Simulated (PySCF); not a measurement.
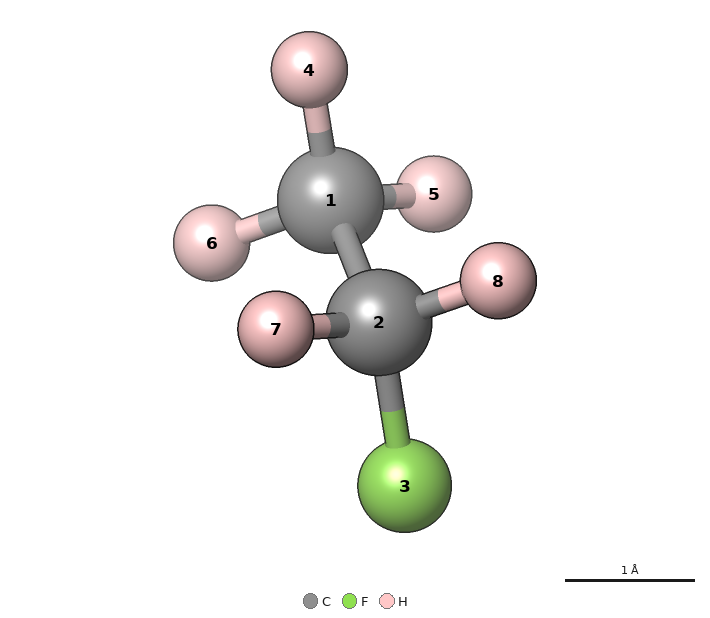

Orthographic view. Depth is shown by fading: the farther an atom, the more it takes the colour of the background. Computed geometry: PBE0-D3(BJ)/def2-SVP optimisation. No frequency run is at hand to confirm it as a minimum.

Give the geometry as a Z-matrix, atoms in numerical order, with these reference atoms: 2 to 1; 3 to 2, 1; 4 to 1, 2, 3; 5 to 1, 4, 2; 6 to 1, 5, 4; 7 to 2, 3, 1; 8 to 2, 7, 3.

```
C  
C    1   1.506
F    2   1.374   1   110.3
H    1   1.100   2   110.5   3   179.8
H    1   1.100   4   108.3   2  -121.4
H    1   1.100   5   108.2   4   117.2
H    2   1.104   3   108.2   1   121.7
H    2   1.104   7   107.8   3  -116.8
```

Run time: the PBE0-D3(BJ)/def2-SVP geometry optimisation behind this (8 atoms in its input) needed 4.5 s of wall time on one thread (processor not recorded).
